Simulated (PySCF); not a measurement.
# C$_{9}$H$_{30}$Al$_{10}$O$_{21}$: NMR shielding calculation

The run: NMR shielding calculation of C$_{9}$H$_{30}$Al$_{10}$O$_{21}$. Method and program: GIAO KT3/pcSseg-1 NMR shielding, non-relativistic, gas phase (PySCF 2.14.0).

The geometry comes from this level: GFN2-xTB. Figures and captions count atoms from 1; the log counts them from 0 in places.

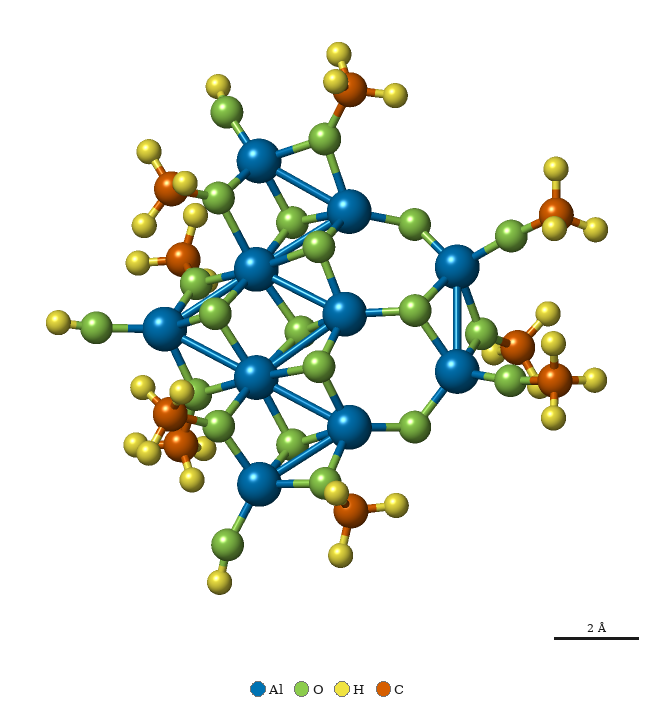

**Figure 1.** The structure (ball-and-stick view, seen at a tilt). Sticks mark near contacts. Bond lengths as drawn: Al–Al 2.55 to 2.62 Å, Al–O 1.64 to 2.02 Å, C–H 1.09 to 1.10 Å, C–O 1.39 to 1.42 Å and H–O 0.94 Å.

**The input**
```
{"job": {"kind": "nmr", "xc": "KT3", "basis": "pcSseg-1", "pop": false}, "charge": 0, "multiplicity": 1}
Al    -1.994169    -0.418396    -0.269472
Al    -3.273072    -2.787717    -0.124017
Al    -3.231125     1.846880    -0.710891
Al     3.503967    -0.520086    -0.130030
Al     0.544584    -0.296356     0.371613
Al     2.197609    -2.786089    -0.050326
Al    -0.726388    -2.690941     0.018605
Al     0.762616     4.221802    -0.359698
Al     1.966313     1.981682    -0.132798
Al    -0.643062     1.925205    -0.349998
O     -3.317914     0.261922    -1.480826
O     -1.991903    -2.095771    -1.089919
O     -2.134028     1.254116     0.501810
O     -3.487081    -1.258611     0.722761
O     -0.423185     0.213801    -1.044194
O     -0.716122    -1.278077     1.035259
O     -2.002865    -3.788275     0.745419
O     -4.637528    -3.597290    -0.522995
O     -1.920824     2.658473    -1.574575
O     -4.640723     2.660176    -0.541507
O      3.212324     1.045810    -0.668693
O      3.301193    -1.956887    -1.286927
O      4.907670    -0.728705     0.711401
O      2.007175    -1.139818     0.635649
O      0.684852    -3.342104    -0.527480
O      0.780503     1.316365     0.952075
O      3.078744    -3.857690     0.842492
O      0.761797     5.783102    -0.845634
O      0.786133     2.719878    -1.250044
O      2.293444     3.675475     0.496559
O     -0.637754     3.685987     0.561793
H     -5.390201     3.170277    -0.287522
H      0.955871     6.562301    -1.338417
H     -5.218584    -4.192636    -0.965645
C      4.008179    -2.400592    -2.428177
H      3.981743    -3.491689    -2.464280
H      5.045074    -2.063194    -2.363088
H      3.554632    -1.994655    -3.335933
C     -1.913335    -4.910938     1.603745
H     -2.109540    -4.615700     2.635946
H     -0.905453    -5.322874     1.528127
H     -2.644722    -5.660811     1.296133
C     -1.773067     3.601051    -2.618182
H     -1.464253     3.096350    -3.534861
H     -1.003188     4.324926    -2.327870
H     -2.723346     4.113904    -2.780720
C      6.005961    -1.024519     1.505966
H      6.538922    -0.104810     1.769996
H      6.693383    -1.683475     0.966114
H      5.693748    -1.527883     2.424690
C      3.901984    -4.605808     1.671679
H      4.231192    -4.012609     2.528668
H      4.785556    -4.940562     1.119230
H      3.364622    -5.486235     2.040164
C     -1.593060     4.224049     1.456697
H     -1.586622     5.313753     1.387385
H     -1.359950     3.918323     2.478217
H     -2.579516     3.837865     1.179563
C     -4.141632    -0.400518    -2.418197
H     -3.611059    -0.519181    -3.363777
H     -5.052011     0.181663    -2.573292
H     -4.395357    -1.390097    -2.021570
C     -4.432035    -0.627554     1.565403
H     -4.033148    -0.551202     2.578472
H     -5.358638    -1.204684     1.573140
H     -4.622276     0.377551     1.173310
C      3.335195     4.227255     1.281681
H      3.024601     4.310411     2.324921
H      3.589611     5.218792     0.901534
H      4.203643     3.569555     1.212236
```

The first line tells a small driver script what to run in PySCF; the rest is the geometry in Å.

Launch command:
```bash
OMP_NUM_THREADS=8 python <driver script> task.json out
```

**The program's output**
```
start: PBE on a coarse grid of 62702 points
cycle   1  E = -4360.3660491489  dE =  7.985e+00  |g| = 3.607e+00  |ddm| = 9.359e+00
cycle   2  E = -4352.4629704739  dE =  7.903e+00  |g| = 7.160e+00  |ddm| = 3.269e+01
cycle   3  E = -4362.5217172728  dE = -1.006e+01  |g| = 7.479e-01  |ddm| = 3.049e+01
cycle   4  E = -4362.5810997925  dE = -5.938e-02  |g| = 5.742e-01  |ddm| = 1.566e+00
cycle   5  E = -4362.6351242193  dE = -5.402e-02  |g| = 1.569e-01  |ddm| = 6.681e-01
cycle   6  E = -4362.6397553482  dE = -4.631e-03  |g| = 5.022e-02  |ddm| = 2.215e-01
cycle   7  E = -4362.6401607557  dE = -4.054e-04  |g| = 2.040e-02  |ddm| = 6.817e-02
cycle   8  E = -4362.6402358925  dE = -7.514e-05  |g| = 4.791e-03  |ddm| = 2.671e-02
final grid: 539223 points
cycle   9  E = -4413.4788787505  dE = -8.869e-02  |g| = 6.251e-01  |ddm| = 1.601e+00
cycle  10  E = -4413.3873962582  dE =  9.148e-02  |g| = 9.008e-01  |ddm| = 2.298e+00
cycle  11  E = -4413.5247510323  dE = -1.374e-01  |g| = 1.752e-01  |ddm| = 1.784e+00
cycle  12  E = -4413.5290074762  dE = -4.256e-03  |g| = 4.647e-02  |ddm| = 2.666e-01
cycle  13  E = -4413.5294052574  dE = -3.978e-04  |g| = 4.301e-03  |ddm| = 5.320e-02
cycle  14  E = -4413.5294026316  dE =  2.626e-06  |g| = 3.438e-03  |ddm| = 8.963e-03
cycle  15  E = -4413.5294072448  dE = -4.613e-06  |g| = 6.913e-04  |ddm| = 4.948e-03
cycle  16  E = -4413.5294077805  dE = -5.356e-07  |g| = 2.174e-04  |ddm| = 1.108e-03
cycle  17  E = -4413.5294046021  dE =  3.178e-06  |g| = 1.064e-04  |ddm| = 3.438e-04
cycle  18  E = -4413.5294057526  dE = -1.151e-06  |g| = 2.483e-05  |ddm| = 1.403e-04
converged SCF energy = -4413.5294057526

GIAO shielding tensors (ppm)
atom      isotropic    diamagn.    paramagn.     s11        s22        s33       span
  0 Al     555.833     809.000    -253.167    543.742    554.797    568.961     25.219
  1 Al     524.294     809.654    -285.360    485.879    504.004    582.999     97.120
  2 Al     523.699     813.355    -289.656    494.129    503.482    573.487     79.358
  3 Al     523.178     811.354    -288.176    475.593    517.183    576.759    101.166
  4 Al     484.341     820.118    -335.778    455.650    490.109    507.262     51.612
  5 Al     523.233     811.582    -288.349    475.478    517.294    576.927    101.449
  6 Al     493.382     814.196    -320.814    447.164    467.116    565.865    118.700
  7 Al     524.199     809.673    -285.474    485.701    504.367    582.530     96.829
  8 Al     493.841     814.078    -320.237    448.028    467.944    565.551    117.523
  9 Al     555.677     809.298    -253.621    543.224    554.799    569.009     25.785
 10 O      305.243     424.411    -119.168    285.167    306.054    324.507     39.341
 11 O      232.864     413.696    -180.833    207.431    232.750    258.411     50.980
 12 O      239.691     421.636    -181.945    214.534    241.211    263.329     48.795
 13 O      303.089     421.309    -118.221    283.645    303.311    322.310     38.665
 14 O      199.237     425.293    -226.056    184.457    200.324    212.929     28.472
 15 O      216.456     422.498    -206.042    196.848    218.651    233.868     37.020
 16 O      304.077     423.699    -119.623    288.242    300.278    323.710     35.468
 17 O      339.790     379.464     -39.673    312.364    320.408    386.599     74.235
 18 O      303.208     424.480    -121.272    283.154    302.689    323.780     40.626
 19 O      337.144     379.597     -42.453    310.716    319.040    381.675     70.959
 20 O      274.684     413.746    -139.062    245.064    280.815    298.173     53.109
 21 O      300.608     426.378    -125.770    292.393    295.173    314.259     21.866
 22 O      328.307     410.759     -82.452    321.425    328.876    334.618     13.194
 23 O      240.486     428.057    -187.570    218.364    244.890    258.205     39.842
 24 O      274.850     413.479    -138.629    245.721    281.200    297.629     51.908
 25 O      216.733     422.370    -205.637    196.911    219.264    234.024     37.113
 26 O      328.334     410.673     -82.339    321.269    330.018    333.715     12.446
 27 O      340.471     379.141     -38.670    312.903    320.424    388.087     75.183
 28 O      232.783     413.812    -181.029    207.129    232.553    258.668     51.539
 29 O      304.045     423.373    -119.328    288.328    300.134    323.673     35.344
 30 O      301.818     421.410    -119.591    281.609    302.058    321.788     40.179
 31 H       30.140      31.555      -1.416     20.593     21.739     48.087     27.494
 32 H       30.126      31.311      -1.185     20.702     21.503     48.174     27.472
 33 H       30.126      31.385      -1.259     20.724     21.525     48.129     27.404
 34 C      130.955     237.182    -106.227     99.757    107.715    185.392     85.636
 35 H       27.950      28.053      -0.104     22.956     25.122     35.770     12.814
 36 H       27.908      27.265       0.643     22.902     25.060     35.763     12.860
 37 H       27.866      32.829      -4.963     22.801     25.536     35.260     12.459
 38 C      130.289     236.561    -106.272    100.510    105.043    185.315     84.805
 39 H       27.827      30.451      -2.624     23.333     24.651     35.498     12.165
 40 H       27.553      30.332      -2.778     21.542     26.482     34.637     13.095
 41 H       27.846      24.685       3.161     22.536     25.093     35.909     13.372
 42 C      129.810     239.707    -109.897    103.324    106.717    179.390     76.067
 43 H       27.857      33.305      -5.448     23.466     24.679     35.427     11.961
 44 H       27.591      33.119      -5.528     20.497     28.940     33.336     12.839
 45 H       28.083      27.014       1.069     22.665     25.651     35.933     13.267
 46 C      128.614     237.129    -108.515    100.831    102.354    182.657     81.826
 47 H       27.357      27.661      -0.304     21.886     24.820     35.367     13.482
 48 H       27.328      25.562       1.765     22.514     24.215     35.254     12.741
 49 H       27.248      31.785      -4.536     22.320     24.902     34.522     12.203
 50 C      128.717     237.199    -108.482    100.778    102.718    182.656     81.878
 51 H       27.254      31.878      -4.624     22.282     24.983     34.497     12.214
 52 H       27.337      25.416       1.921     22.556     24.169     35.286     12.729
 53 H       27.376      27.822      -0.446     21.904     24.869     35.354     13.450
 54 C      129.869     241.196    -111.326    103.176    105.879    180.553     77.377
 55 H       28.050      26.863       1.187     22.684     25.611     35.855     13.171
 56 H       27.848      33.904      -6.056     23.867     24.531     35.146     11.279
 57 H       27.741      34.145      -6.404     21.243     28.973     33.007     11.765
 58 C      129.928     239.478    -109.550    103.458    106.971    179.355     75.897
 59 H       27.878      33.067      -5.189     23.551     24.620     35.463     11.912
 60 H       28.067      26.819       1.248     22.562     25.752     35.887     13.324
 61 H       27.588      32.861      -5.273     20.384     28.967     33.413     13.029
 62 C      129.812     241.084    -111.272    103.382    106.015    180.040     76.658
 63 H       27.848      33.913      -6.066     24.003     24.438     35.102     11.100
 64 H       28.050      26.772       1.278     22.622     25.708     35.820     13.197
 65 H       27.696      33.791      -6.095     21.097     29.045     32.945     11.848
 66 C      130.179     236.097    -105.918    100.180    104.981    185.376     85.197
 67 H       27.830      30.186      -2.356     23.326     24.646     35.518     12.192
 68 H       27.837      24.558       3.280     22.540     25.087     35.884     13.344
 69 H       27.561      30.095      -2.534     21.574     26.399     34.711     13.137
```

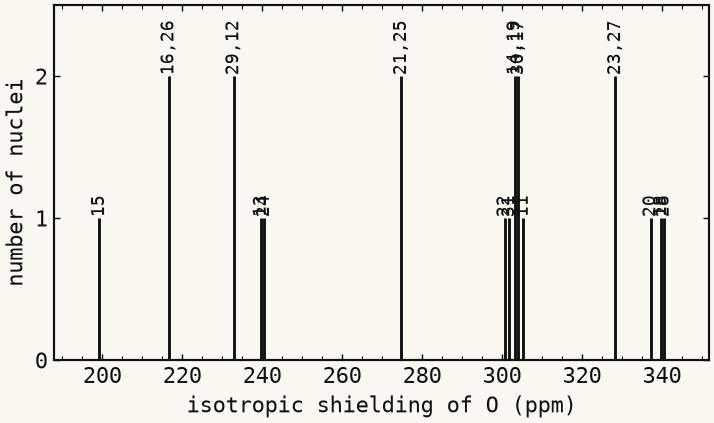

**Figure 2.** Isotropic shieldings of the oxygen nuclei in this fixed geometry, labelled by atom number; shielding grows to the right, so chemical shift grows to the left. The least shielded is O15 (199.2 ppm), the most shielded O28 (340.5 ppm).

**Key numbers**

| quantity | value |
| --- | --- |
| outcome | converged |
| total energy | −4413.529406 hartree |
| HOMO | −5.47 eV |
| LUMO | −0.86 eV |
| dipole moment | 5.41 D |
| isotropic shielding, Al | 484.3 to 555.8 ppm |
| isotropic shielding, O | 199.2 to 340.5 ppm |
| isotropic shielding, H | 27.2 to 30.1 ppm |
| isotropic shielding, C | 128.6 to 131.0 ppm |
| hardware | 8 CPU threads, shared host |
| wall time | 48 s (CPU time 4.3 min) |
| peak memory | 4 GiB |

Hardware: 8 threads of Intel Xeon 6975P-C. The machine was shared with other jobs.
